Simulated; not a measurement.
## LaBi: single-point calculation

The run: single-point calculation of LaBi (2 atoms in the cell). Method and program: DFT PBE, scalar-relativistic, plane waves, PAW, no spin polarisation.

The structure was built on a prototype by a generator; it need not be a known phase. Figures and captions count atoms from 1; the log counts them from 0 in places.

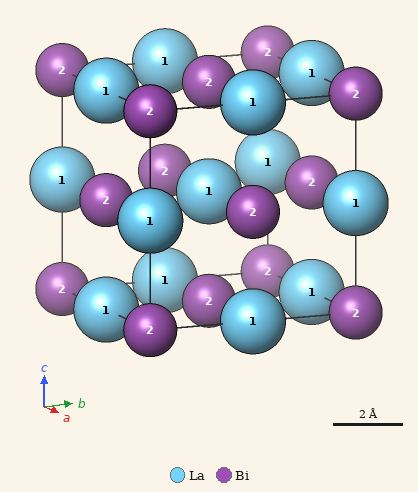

**Figure 1.** The structure (spheres-only view of the cell 4 times as large as that of the calculation, set on its symmetry axes, seen slightly off an axis; atoms are numbered from 1 in the order of the input).

**Input file**
```yaml
crystal:
  lattice:
    - [0.0, 3.2824999531, 3.2824999531]
    - [3.2824999531, 0.0, 3.2824999531]
    - [3.2824999531, 3.2824999531, 0.0]
  atoms:
    - { symbol: La, position: [0.5, 0.5, 0.5] }
    - { symbol: Bi, position: [0.0, 0.0, 0.0] }
basis:
  ecutwfc: 420
kpoints:
  mp_grid: { grid: [6, 6, 6] }
hamiltonian:
  xc: pbe
scf:
  occupations: { method: gaussian, width: 0.1 }
output:
  forces: true
  stress: true
  eigenvalues: true
```

Hardware: 2 threads of Arm Neoverse V1, 24 GiB of memory available, shared host.

Run as:
```bash
dft run input.yaml --threads 2 --pin off --max-ram 5632MiB --backend cpu --events-out ev --progress --plain --runs-dir out
```

**Log**
```
Engine: dft, aarch64-unknown-linux-gnu
Pseudopotentials: kind: paw
Pseudopotential: La, paw, valence charge 11, recommended cutoff 420 eV (normal), La.paw
Pseudopotential: Bi, paw, valence charge 15, recommended cutoff 420 eV (normal), Bi.paw
Functional definition: PBE
  parameter kappa = 0.804
  parameter beta = 0.06672455060314922
  exchange = pbe_x(kappa = kappa, mu = beta*pi^2/3)
  correlation = pbe_c(beta = beta)
Crystal: 2 atoms, lattice volume = 70.737 Å³
Basis set: ecut = 420 eV, 1411 PW (Γ), exchange–correlation on 64×64×64 points (8 copies of the dense FFT grid, shifted against one another)
Bands: 17, of which v1, the nominal top of the filled ones, is band 13 counted from 1 (12 counted from 0)
Symmetry: 48 space group operations
Space group: Fm-3m (ITA 225), of the structure as read, at distance tolerance 4.1e-5 Å
k-points: 16 of 216
Non-local potential: La, projectors of the file, l = 0: 3, l = 1: 2, l = 2: 2, l = 3: 3
Non-local potential: Bi, projectors of the file, l = 0: 2, l = 1: 2, l = 2: 2, l = 3: 2
PAW form: soft (Blöchl's): semilocal exchange-correlation on the pseudo side does not see the compensation charge
PAW one-centre angular grid: La, 590 points (default); XC on 64 Gauss nodes
PAW one-centre angular grid: Bi, 590 points (default); XC on 64 Gauss nodes
Initial density: superposition of atomic densities (neutral atoms: chi_scale 0, normalization atom), corrected by the library's trained network
Initial wavefunctions: pseudopotential atomic-orbital guess
Functional: x = pbe(κ = 0.804, μ = 0.2195149727645171), c = pbe(β = 0.06672455060314922)
SCF iter   1: F=—  HF=-18648.748823 eV  |F-HF|=—  |Δ(HF+E_count)|=         —  Δρ=1.38e-3  dr2=2.84e-3  ethr=1.77e-3  ⟨swp⟩=4.1  Hψ=1132  notcnv=0
preconditioner: auto → none  [insulator: Δε(μ)=0.183 eV  Ē_g=16.086 eV  σ=0.100 eV  W_gap=0.80  n_scr=14 (ndim 8)  ℏωp=21.6 eV  f_vac=0.000  D(μ)=0.39/eV (n_scr^D=0)  ε∞_Penn≈2.8]
SCF iter   2: F=—  HF=-18648.748931 eV  |F-HF|=—  |Δ(HF+E_count)|=   1.08e-4  Δρ=8.37e-4  dr2=1.11e-3  ethr=1.09e-5  ⟨swp⟩=2.5  Hψ=691  notcnv=0
SCF iter   3: F=—  HF=-18648.748647 eV  |F-HF|=—  |Δ(HF+E_count)|=   2.84e-4  Δρ=3.28e-4  dr2=5.87e-5  ethr=4.27e-6  ⟨swp⟩=2.9  Hψ=490  notcnv=0
SCF iter   4: F=—  HF=-18648.748725 eV  |F-HF|=—  |Δ(HF+E_count)|=   7.81e-5  Δρ=7.70e-5  dr2=8.99e-6  ethr=2.26e-7  ⟨swp⟩=2.3  Hψ=453  notcnv=0
SCF iter   5: F=—  HF=-18648.748723 eV  |F-HF|=—  |Δ(HF+E_count)|=   2.56e-6  Δρ=1.69e-5  dr2=1.16e-7  ethr=3.46e-8  ⟨swp⟩=2.0  Hψ=392  notcnv=0
SCF iter   6: F=-18648.748723 eV  HF=-18648.748723 eV  |F-HF|=5.72e-9  |Δ(HF+E_count)|=   3.11e-7  Δρ=3.47e-6  dr2=6.20e-9  ethr=3.85e-10  ⟨swp⟩=6.6  Hψ=1353  notcnv=0
SCF 1 converged in 6 iterations: F = -18648.748723 eV  dr2 = 6.20e-9
  greatest PAW one-centre occupation: 0.986 electrons in one spin orbital (limit 2), on the Bi atom at site 1 (counted from 0), in its partial waves of l = 2
SCF converged after 6 iterations
Free energy (F): -18648.748723 eV
Harris-Foulkes:  -18648.748723 eV  (|F-HF|=5.72e-9)
Internal energy: -18648.746732 eV  (E = F + TS)
E sigma→0 (E₀):  -18648.747727 eV
Entropy (-TS):   -0.001991 eV (-0.996 meV/atom)
Fermi energy:    10.220045 eV
--- Per-component energies (eV) ---
  E_band       = -141.802458
  E_kinetic    = 496.310794
  E_local      = -1937.296771  (includes V_loc(G=0)·N_el)
  E_nonlocal   = 653.198135
  E_hartree    = 644.063129
  E_xc         = -290.225023
  E_vxc        = -291.604064  (∫ρ·V_xc dr)
  E_paw        = -16080.650473  (= ΣΔE_a)
  E_vpaw       = -350.535447  (= ΣTr[D̂ρ^β])
  E_aug_tail   = -0.000447  (compensation charges beyond the density's cutoff)
  E_ewald      = -2134.146076
  E_smearing   = -0.001991  (= −TS)
  E_closure    = -0.000000  (closes the sum)
  Σ components = -18648.748723   (vs F -18648.748723, Δ=0.00e0)
--- Forces (eV/Å), atoms counted from 1 ---
  atom   1  La     0.00000000    -0.00000000    -0.00000000
  atom   2  Bi    -0.00000000    -0.00000000    -0.00000000
  max |Σ_I F_I| component: 1.38e-29 eV/Å
--- Stress (GPa, compression-positive) ---
        2.323334       0.000000       0.000000
        0.000000       2.323334       0.000000
        0.000000      -0.000000       2.323334
  P = ⅓ Tr σ = 2.3233 GPa (23.233 kbar)
--- Band table (eV; the first three rows and the last of 16) ---
  k-point 0: bands = ["-22.4199", "-11.3959", "-11.3959", "-11.3444", "-11.3444", "-11.3444", "-6.0572", "-6.0572", "-6.0572", "-0.1661", "10.5382", "10.5382", "10.5382", "11.5203", "11.5203", "11.5203", "12.0335"]
  k-point 1: bands = ["-22.4158", "-11.4006", "-11.4006", "-11.3443", "-11.3430", "-11.3430", "-6.1491", "-6.0479", "-6.0479", "0.0810", "9.1791", "9.7989", "9.7989", "11.5255", "11.7700", "11.7700", "12.2355"]
  k-point 2: bands = ["-22.4075", "-11.4102", "-11.4102", "-11.3443", "-11.3397", "-11.3397", "-6.3197", "-6.0294", "-6.0294", "0.6056", "7.6171", "8.9512", "8.9512", "11.7259", "12.0887", "12.0887", "12.3266"]
  k-point 15: bands = ["-22.4005", "-11.4017", "-11.3847", "-11.3449", "-11.3371", "-11.3328", "-6.2422", "-6.1766", "-6.1454", "0.4404", "8.7273", "8.8164", "9.0766", "11.3860", "12.1023", "12.2255", "12.2535"]
```

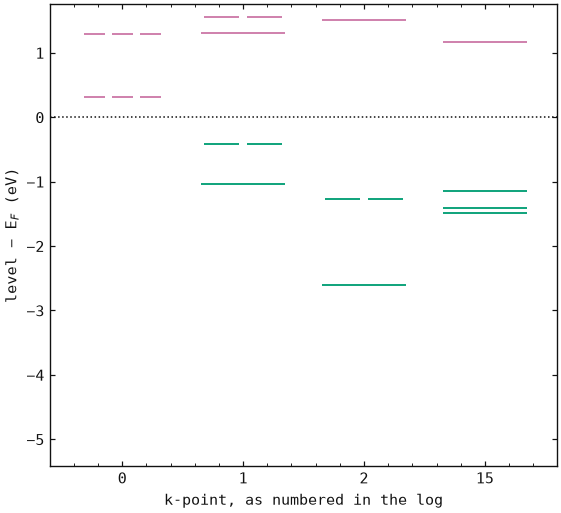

**Figure 2.** Kohn–Sham levels near the Fermi level (dotted) at the few k-points that the log prints; levels within 0.02 eV of each other stand side by side. The system is metallic on the full mesh.

**Key numbers**

- outcome: converged
- space group (tolerance 0.01 Å): Fm-3m (225)
- electrons treated: 26
- free energy: −18648.7487 eV
- Fermi energy: 10.220 eV
- gap on the k-point mesh: none (metallic)
- pressure: 2.32 GPa
- largest force (length of the vector): under 0.001 eV/Å
- wall time: 0.87 s (CPU time 1.6 s)
- peak memory: 0.34 GiB

Spin–orbit coupling is left out, which matters for Bi.
